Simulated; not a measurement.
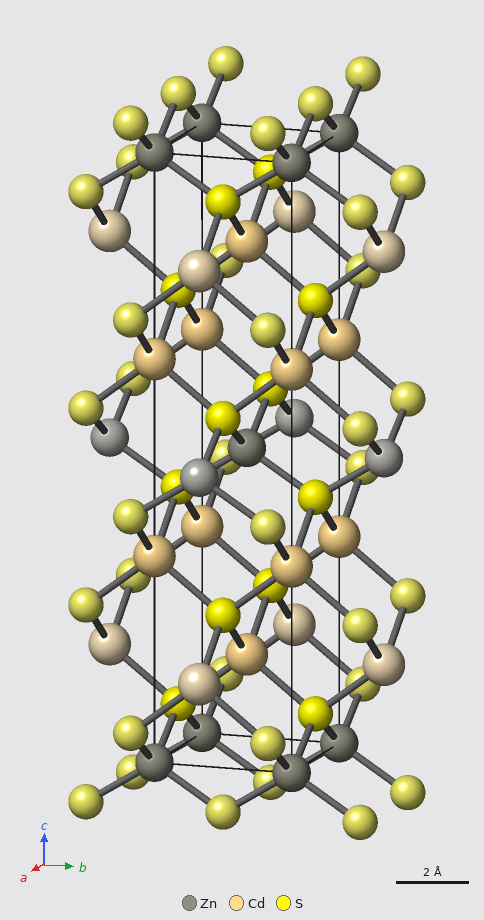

Structure drawing (ball-and-stick), viewed slightly off an axis. The wireframe shows the conventional unit cell. Atoms just outside the outline that bond to atoms inside are added, in fainter colours.

ZnCd₂S₃, space group I-4m2 (No. 119), a = 4.055 Å, b = 4.055 Å, c = 17.464 Å, α = 90.00°, β = 90.00°, γ = 90.00°. Its origin is a structure type filled with these elements by a generator (whether the compound takes this form wasn't checked). Earlier steps of the study, as a rule a relaxation of our own, may have changed the cell and positions, so they can lie some per cent off the listed ones. A calculation with the program used it as input.

This one geometry was computed with an electronic-structure code (DFT, plane waves, PAW) at three levels of theory: r2SCAN, PBE and LDA.

**Which level gives the highest pressure at this volume, and what does that say about its equilibrium volume?**

Highest: PBE (0.0 GPa), which points to the largest equilibrium volume. Lowest, with the smallest volume: LDA (-5.2 GPa). Levels within 0.5 GPa of each other can't be told apart.

**How does the band gap change with the level of theory?**

LDA: a gap of 0.96 eV, direct; PBE: a gap of 1.23 eV, direct; r2SCAN: a gap of 1.70 eV, direct.

**Collect the results in a table.**

| level | cutoff (eV) | k-mesh of the run's cell | gap (eV) | pressure (GPa) |
| --- | --- | --- | --- | --- |
| r2SCAN | 500 | 10×10×10 | 1.70 | -1.6 |
| PBE | 420 | 10×10×10 | 1.23 | 0.0 |
| LDA | 420 | 10×10×10 | 0.96 | -5.2 |

Gaps are taken on the k-mesh, the band path or extra points of each run.

Wall time of the runs with 6 atoms in the input: LDA single point, 46 s; PBE single point, 47 s; r2SCAN single point, 83 s. They ran on 4 threads of Intel Xeon 6975P-C (Granite Rapids). Launch command: `dft run input.yaml --threads 4 --pin off --max-ram 8192MiB --backend cpu --events-out ev --progress --plain --runs-dir out`. This isn't a like-for-like benchmark. The hosts were shared, so the times are rough. The program was a development build.
